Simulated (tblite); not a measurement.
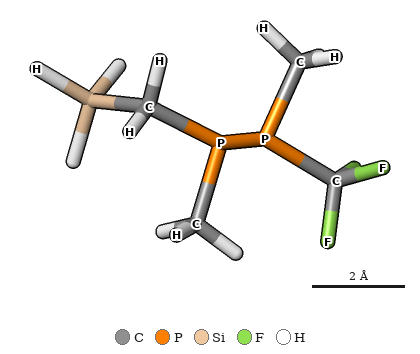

*The structure as given in the input (stick view, seen at a tilt).*

## C4H11F3P2Si: frequency calculation

System: C4H11F3P2Si, SMILES CP(C[SiH3])P(C)C(F)(F)F.
Method: GFN2-xTB harmonic vibrations, gas phase (tblite 0.8.0).

**Input file**
```
{"job": {"kind": "ir", "xc": "GFN2-xTB", "basis": "xTB"}, "charge": 0, "multiplicity": 1}
C      0.824859     1.401168    -1.241115
P      0.192673    -0.200918    -0.567407
C      1.465405    -0.485376     0.752264
Si     3.074955    -1.215145     0.039243
P     -1.321705     0.628974     0.794870
C     -2.128062    -0.966104     1.261831
C     -2.552467     1.030025    -0.569049
F     -3.800302     1.101093    -0.076914
F     -2.594857     0.133678    -1.569737
F     -2.297363     2.219532    -1.134575
H      0.113859     1.794316    -1.965964
H      0.976625     2.132762    -0.448429
H      1.768060     1.212658    -1.750663
H      1.651996     0.445115     1.290397
H      1.043483    -1.200175     1.461622
H      3.982189    -1.454720     1.163046
H      2.753583    -2.461071    -0.654347
H      3.690417    -0.268284    -0.892708
H     -1.506425    -1.459905     2.006800
H     -2.245480    -1.615878     0.394161
H     -3.100363    -0.754799     1.706201
```

The first line tells a small driver script what to run in tblite; the rest is the geometry in Å.

Run on 1 CPU thread, shared host.

Launch command:
```bash
OMP_NUM_THREADS=1 python <driver script> task.json out
```

**Output**
```
mode    cm-1     km/mol
  1      18.2      0.79
  2      34.6      0.28
  3      48.7      0.21
  4      70.1      0.86
  5      98.3      0.73
  6     134.9      1.57
  7     143.1      2.00
  8     151.5      1.21
  9     170.6      1.20
 10     182.0      3.94
 11     193.2      2.34
 12     217.2      0.49
 13     260.3      0.12
 14     282.0      0.76
 15     309.3      2.33
 16     423.3     26.42
 17     462.5      5.11
 18     474.9      5.74
 19     502.4     17.41
 20     504.4     14.84
 21     523.7     28.36
 22     669.7     14.48
 23     683.9     33.66
 24     716.1     25.61
 25     733.1      3.30
 26     742.4     17.22
 27     765.9    233.23
 28     778.8    164.94
 29     789.5    273.62
 30     797.0    229.23
 31     864.0     25.62
 32     882.2     18.89
 33     890.4     32.24
 34     896.4     25.17
 35    1030.4    207.08
 36    1043.0     14.53
 37    1046.1    208.01
 38    1085.4    223.78
 39    1128.5     28.21
 40    1316.0      0.06
 41    1320.0      3.20
 42    1416.7      0.31
 43    1424.9      9.36
 44    1434.0      6.49
 45    1441.2      7.67
 46    1450.5      6.46
 47    2258.2    283.77
 48    2264.5    267.79
 49    2283.8    270.67
 50    2953.5     19.92
 51    2960.5      7.31
 52    2983.5      1.37
 53    2990.2      4.32
 54    3001.4      2.76
 55    3010.5     11.52
 56    3013.4      5.19
 57    3016.8      2.59
```

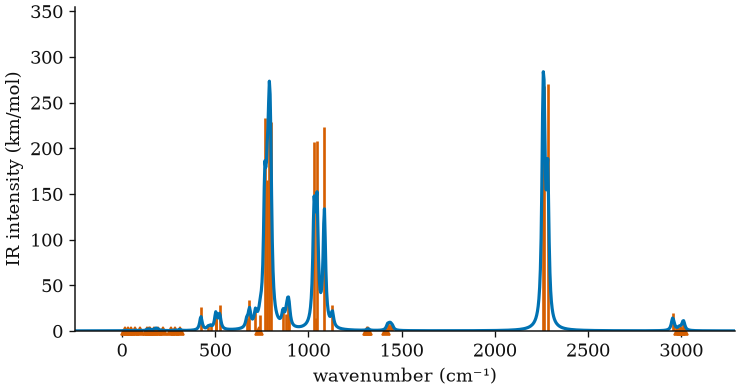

*Harmonic infrared spectrum, unscaled: sticks (degenerate modes added up, dark ones marked on the axis) with a Lorentzian envelope of 16 cm⁻¹ full width, scaled to the tallest stick.*

57 modes from 18 to 3017 cm⁻¹, none imaginary. The strongest line is at 2258 cm⁻¹ (284 km/mol).

**Summary**

| quantity | value |
| --- | --- |
| outcome | converged |
| total energy | −956.5345 eV |
| zero-point energy | 87.6160 kcal/mol |
| wall time | 2.1 s |
| peak memory | 0.18 GiB |

Hardware: one thread of Arm Neoverse N1. The machine was shared with other jobs.
